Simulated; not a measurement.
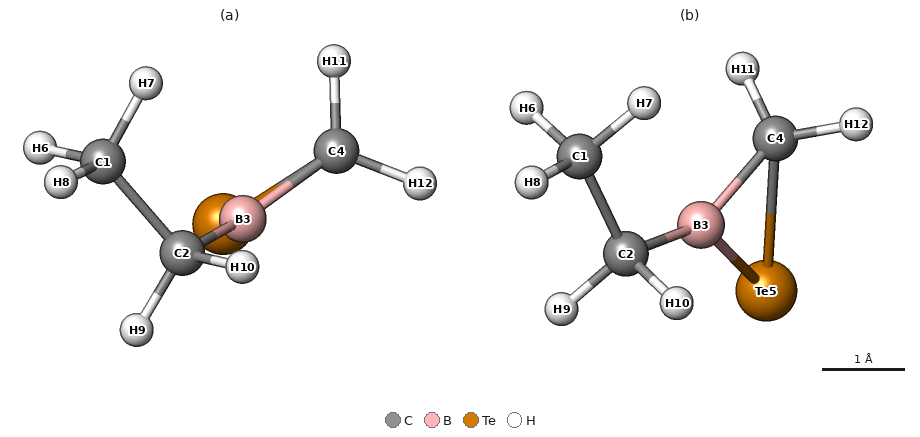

The structure of C3H7BTe before (left) and after (right) a relaxation, at one scale.

A ball-and-stick model, seen from a free direction.

The start comes from PBE-D4/def2-SVP.

Level of theory: RKS PBE0-D4/def2-TZVP.

Input file:
```yaml
crystal:
  periodic: [false, false, false]
  atoms:
    - {symbol: C, position_ang: [-1.634827, -0.346439, -0.166482]}
    - {symbol: C, position_ang: [-0.252695, -0.667426, -0.784880]}
    - {symbol: B, position_ang: [0.818867, 0.292700, -0.183481]}
    - {symbol: C, position_ang: [1.725438, 0.552661, 1.024887]}
    - {symbol: Te, position_ang: [1.654181, 2.238157, -0.503287]}
    - {symbol: H, position_ang: [-1.952296, 0.687987, -0.407640]}
    - {symbol: H, position_ang: [-1.619070, -0.438255, 0.938822]}
    - {symbol: H, position_ang: [-2.413566, -1.038736, -0.547529]}
    - {symbol: H, position_ang: [-0.306669, -0.569021, -1.888726]}
    - {symbol: H, position_ang: [0.017086, -1.722341, -0.556808]}
    - {symbol: H, position_ang: [1.309557, 0.852641, 2.003676]}
    - {symbol: H, position_ang: [2.731092, 0.102673, 1.105547]}
basis:
  gaussian: {orbitals: def2-TZVP}
hamiltonian: {xc: pbe0, dispersion: d4}
relax: {f_tol: 0.005, max_steps: 150}
```

Run as
```bash
dft run in.yaml --threads 4 --pin off --events-out ev --progress --plain --max-ram 10444MiB
```

**Summarise the run.**

The atom that moves furthest after the best rigid fit is Te5 (1.34 Å). By element the largest moves are Te 1.34 Å, H 0.89 Å, C 0.31 Å, B 0.10 Å. Among the contacts that change: C4–Te5 2.276 → 2.225 Å, B3–Te5 2.141 → 2.120 Å, C1–C2 1.548 → 1.527 Å, C4–H11 1.105 → 1.086 Å. Among the angles between lasting bonds that change: C1–C2–B3 109.4° → 115.1°, B3–C2–H10 109.8° → 104.9°, H9–C2–H10 107.4° → 104.5°. Among other motions, torsion angles change about C2–B3 by about 65°. Over 30 accepted moves (36 points after the start) the energy falls by 7.28 kJ/mol. The largest force component goes from 0.56 to 0.0026 eV/Å. The line search rejected the trial steps at points 4, 13, 14, 17, 18, 24 of the run, counted from 0.

Run time: the PBE0-D4/def2-TZVP relaxation behind this (12 atoms in its input) took 2.4 min (wall time) on 4 threads of Arm Neoverse V2. The host was shared, and the program was a development build.
